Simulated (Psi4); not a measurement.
# CAM-B3LYP/def2-SVP (core potential) run of C2H4I2 (1,2-diiodoethane)

Aim: the vertical ionisation energy of C2H4I2 (1,2-diiodoethane) at CAM-B3LYP/def2-SVP (core potential), from 2 runs. 

The calculation is run with Psi4 1.11.

3 further runs of the same task are left out: 1 that didn't finish, 2 set aside as unsound or not needed. Runs told in other sessions of the task aren't counted.

**1. The structure to begin with**

The species is C2H4I2 (8 atoms), meant as a singlet with charge 0. As SMILES, `ICCI`. The shape is that of a PBE0-D4/def2-TZVP optimisation. This is one conformer, not always the lowest.

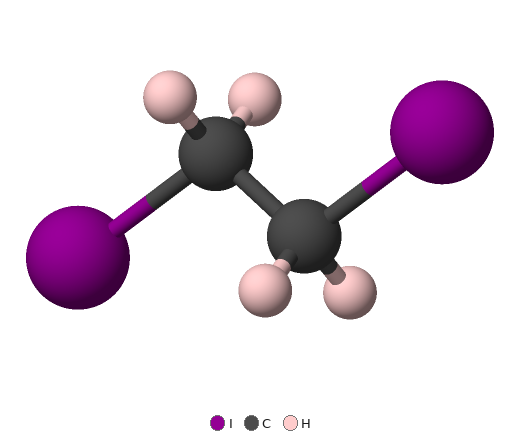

Viewed from a chosen angle; iodine purple, carbon dark grey, hydrogen pink.

**2. Energy and forces at CAM-B3LYP/def2-SVP (core potential)**

File calc.dat:

```
memory 2200 MB

molecule geom {
  I
  C 1 2.154444
  C 2 1.495477 1 109.27184
  I 3 2.154435 2 109.27206 1 -179.98244
  H 2 1.086705 3 112.85972 4 62.81638
  H 2 1.086697 5 110.08072 3 127.08439
  H 3 1.086698 2 112.85912 6 54.41808
  H 3 1.086708 7 110.08089 2 -127.08372
  symmetry c1
  no_reorient
  no_com
}

set {
  basis                def2-SVP
  puream               true
  e_convergence        1e-09
  d_convergence        1e-08
  scf_type             pk
  dft_radial_points    99
  dft_spherical_points 590
}

E, wfn = gradient("cam-b3lyp", return_wfn=True)
oeprop(wfn, "QUADRUPOLE", "MULLIKEN_CHARGES", "LOWDIN_CHARGES")
```

The run is started by

```
$ psi4 -n 1 calc.dat calc.out
```

calc.out:

```text
[...]
    !!!  WARNING: ECP capability is in beta. Please check occupations closely.  !!!
[...]
  Running in c1 symmetry.
[...]
  Nuclear repulsion =  260.779776294024543
[...]
  Multiplicity = 1
[...]
  Nalpha       = 33
  Nbeta        = 33
[...]
    Number of basis functions: 100
[...]
   @RKS iter   1:  -673.60974773448550   -5.94982e+00   7.01242e-03 ADIIS/DIIS
[...]
   @RKS iter  11:  -673.91300664587538   -3.75167e-12   3.86675e-09 DIIS
[...]
  @RKS Final Energy:  -673.91300664587538
   => Energetics <=
    Nuclear Repulsion Energy =            260.7797762940245434
    One-Electron Energy =               -1660.3074665531225946
    Two-Electron Energy =                 766.8594579172156500
    DFT Exchange-Correlation Energy =     -41.2447743039929620
    Empirical Dispersion Energy =           0.0000000000000000
    VV10 Nonlocal Energy =                  0.0000000000000000
    Total Energy =                       -673.9130066458753845
[...]
  -Total Gradient:
     Atom            X                  Y                   Z
    ------   -----------------  -----------------  -----------------
       1       -0.000001767378    -0.001198116956     0.005938916128
       2       -0.000004275965     0.002606624940     0.005420683694
       3       -0.000003375565    -0.002606181871    -0.005417492734
       4       -0.000000305149     0.001198077716    -0.005941035185
       5       -0.004263544413    -0.002955697439    -0.002413887545
       6        0.004268867856    -0.002957836244    -0.002412666262
       7        0.004266998684     0.002958397493     0.002413691268
       8       -0.004262589411     0.002954732440     0.002411790876
[...]
 Multipole Moments:
 ------------------------------------------------------------------------------------
     Multipole            Electronic (a.u.)      Nuclear  (a.u.)        Total (a.u.)
 ------------------------------------------------------------------------------------
 L = 1.  Multiply by 2.5417464519 to convert [e a0] to [Debye]
 Dipole X            :         -0.0057992            0.0059542            0.0001549
 Dipole Y            :         -0.0000856            0.0000866            0.0000010
 Dipole Z            :         -0.0000487            0.0000585            0.0000098
 Magnitude           :                                                    0.0001552
 L = 2.  Multiply by 1.3450342976 to convert [e a0^2] to [Debye ang]
 Quadrupole XX       :        -61.1824820           11.3301875          -49.8522945
 Quadrupole XY       :         -0.0387993            0.0385885           -0.0002107
[...]
```

Run time: 38 s. Hardware: 1 thread of Intel Xeon Platinum 8488C (Sapphire Rapids), shared host; peak memory 1.1 GiB.

**3. The doublet cation**

File job.py:

```python
import psi4

psi4.set_memory(2200000000)
psi4.set_num_threads(1)
psi4.set_output_file('psi4.out', False)

mol = psi4.geometry("""
1 2
I     -1.435820     1.715660    -1.122080
C      0.245030     0.554940    -0.437170
C     -0.245030    -0.554990     0.437100
I      1.435860    -1.715340     1.122510
H      0.739580     0.197190    -1.336260
H      0.888660     1.254410     0.089510
H     -0.739830    -0.197230     1.336040
H     -0.888440    -1.254620    -0.089660
symmetry c1
""")

psi4.set_options({
    'basis': 'def2-SVP',
    'reference': 'uks',
    'puream': True,
    'e_convergence': 1e-09,
    'd_convergence': 1e-08,
    'scf_type': 'pk',
    'dft_radial_points': 99,
    'dft_spherical_points': 590,
    'maxiter': 100,
})

e, wfn = psi4.gradient("CAM-B3LYP", return_wfn=True)
psi4.oeprop(wfn, "WIBERG_LOWDIN_INDICES", "QUADRUPOLE", "LOWDIN_CHARGES")
print('gradient / Eh bohr^-1')
print(e.np.round(6))
print(f'energy = {wfn.energy():.10f} Eh')
```

The run is started by

```
$ python job.py
```

psi4.out:

```text
[...]
    !!!  WARNING: ECP capability is in beta. Please check occupations closely.  !!!
[...]
  Running in c1 symmetry.
[...]
  Nuclear repulsion =  260.779775063449677
[...]
  Multiplicity = 2
[...]
  Nalpha       = 33
  Nbeta        = 32
[...]
    Number of basis functions: 100
[...]
   @UKS iter   1:  -673.37267626932078   -5.67053e+00   5.61884e-03 DIIS/ADIIS
[...]
   @UKS iter  26:  -673.55966889811214   -7.33280e-11   5.92121e-09 DIIS
[...]
   @S^2 Observed:                7.525386167E-01
[...]
  @UKS Final Energy:  -673.55966889811214
   => Energetics <=
    Nuclear Repulsion Energy =            260.7797750634496765
    One-Electron Energy =               -1646.5404359341259806
    Two-Electron Energy =                 753.2631730274326856
    DFT Exchange-Correlation Energy =     -41.0621810548685602
    Empirical Dispersion Energy =           0.0000000000000000
    VV10 Nonlocal Energy =                  0.0000000000000000
    Total Energy =                       -673.5596688981121360
  UHF NO Occupations:
  HONO-2 :   31  A 1.9997922
  HONO-1 :   32  A 1.9992945
[...]
  -Total Gradient:
     Atom            X                  Y                   Z
    ------   -----------------  -----------------  -----------------
       1       -0.000372295123    -0.000038518765     0.000064364861
       2        0.005767091880    -0.000669316504    -0.000097079962
       3       -0.005763191965     0.000677315321     0.000110129697
       4        0.000370407789     0.000036600606    -0.000068826655
       5       -0.004493230856     0.000714871815     0.007343991663
       6       -0.005488669512    -0.006329693575    -0.002143734664
       7        0.004497394491    -0.000711572750    -0.007351622956
       8        0.005482492803     0.006320308585     0.002142771075
[...]
 Multipole Moments:
 ------------------------------------------------------------------------------------
     Multipole            Electronic (a.u.)      Nuclear  (a.u.)        Total (a.u.)
 ------------------------------------------------------------------------------------
 L = 1.  Multiply by 2.5417464519 to convert [e a0] to [Debye]
 Dipole X            :          0.0003675           -0.0003999           -0.0000324
 Dipole Y            :          0.0033538           -0.0035153           -0.0001615
 Dipole Z            :          0.0045389           -0.0047898           -0.0002509
 Magnitude           :                                                    0.0003002
 L = 2.  Multiply by 1.3450342976 to convert [e a0^2] to [Debye ang]
 Quadrupole XX       :       -419.3772221          380.2315236          -39.1456984
 Quadrupole XY       :        417.5277571         -424.9789482           -7.4511911
[...]
```

The script printed:

```text
gradient / Eh bohr^-1
[[-3.720e-04 -3.900e-05  6.400e-05]
 [ 5.767e-03 -6.690e-04 -9.700e-05]
 [-5.763e-03  6.770e-04  1.100e-04]
 [ 3.700e-04  3.700e-05 -6.900e-05]
 [-4.493e-03  7.150e-04  7.344e-03]
 [-5.489e-03 -6.330e-03 -2.144e-03]
 [ 4.497e-03 -7.120e-04 -7.352e-03]
 [ 5.482e-03  6.320e-03  2.143e-03]]
energy = -673.5596688981 Eh
```

Wall time 81 s (1 thread of Intel Xeon Platinum 8488C (Sapphire Rapids), shared host); peak memory 1 GiB.

**4. What came out**

Level: CAM-B3LYP/def2-SVP (core potential).

| quantity | value |
| --- | --- |
| singlet C2H4I2: total energy | -673.91301 Eh |
| singlet C2H4I2: dipole moment | 0.00 D |
| singlet C2H4I2: HOMO energy | -8.63 eV |
| singlet C2H4I2: LUMO energy | -0.22 eV |
| singlet C2H4I2: HOMO–LUMO gap | 8.41 eV |
| singlet C2H4I2: largest force on an atom | 0.312 eV/Å |
| doublet cation: total energy | -673.55967 Eh |
| doublet cation: HOMO energy (highest over α and β) | -12.68 eV |
| doublet cation: LUMO energy (lowest over α and β) | -10.60 eV |
| doublet cation: ⟨S²⟩ | 0.753 |
| doublet cation: largest force on an atom | 0.445 eV/Å |
| vertical ionisation energy (to the doublet cation) | 9.615 eV |

In words: The vertical ionisation energy comes to 9.61 eV (222 kcal/mol). The largest force (singlet C2H4I2) is 0.31 eV/Å: the shape isn't a stationary point for this species at this level. The negative HOMO energy of the first species, 8.63 eV, lies 0.99 eV below that difference. Mulliken charges (singlet C2H4I2) run from -0.15 on C2 to +0.09 on H5.
